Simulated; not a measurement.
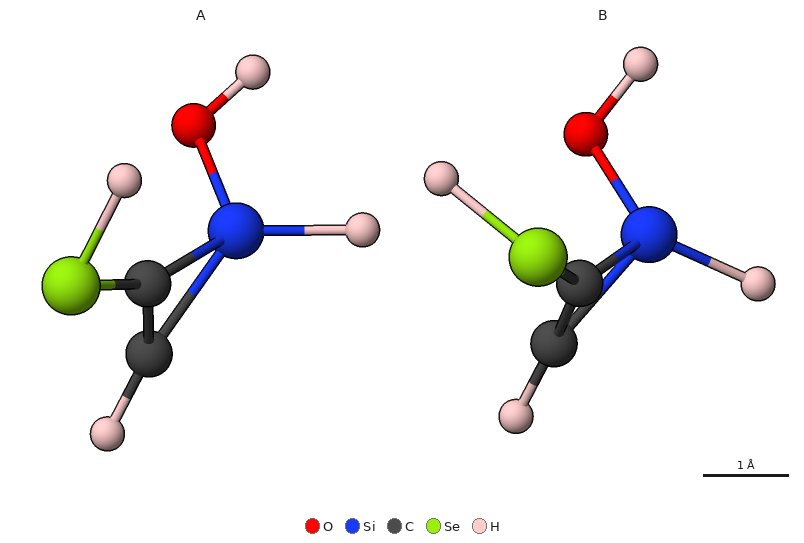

Two geometries of C$_{2}$H$_{4}$OSeSi (coarse preliminary run), drawn at one scale. One is the start of a relaxation, the other its converged end. Style: ball-and-stick. Shown from a free direction.

Method: RKS PBE-D4/def2-SVP. Set-up: force threshold 0.03 eV/Å; at most 200 steps.

**Which geometry has the lower energy?**

Structure A is the relaxed one. The start comes from a force field. The energy falls by 154.8 kJ/mol in 14 geometry steps. The largest force component goes from 4 to 0.0065 eV/Å. An H atom moves most after the best rigid fit: 1.14 Å. By element the largest moves are H 1.14 Å, Se 0.89 Å, C 0.37 Å, O 0.26 Å, Si 0.17 Å. Some distances before and after: C–Si 1.699 → 1.824 Å, C–Si 1.720 → 1.803 Å, H–O 1.052 → 0.973 Å, C–C 1.434 → 1.369 Å. Bond angles that change, for instance: C–Si–H 107.6° → 124.6°, O–Si–C 107.0° → 121.2°, C–C–H 148.9° → 135.5°. Among other motions, torsion angles change about C–Se by about 95°. Cost: 21 s on 4 threads of Arm Neoverse V1 (shared host).
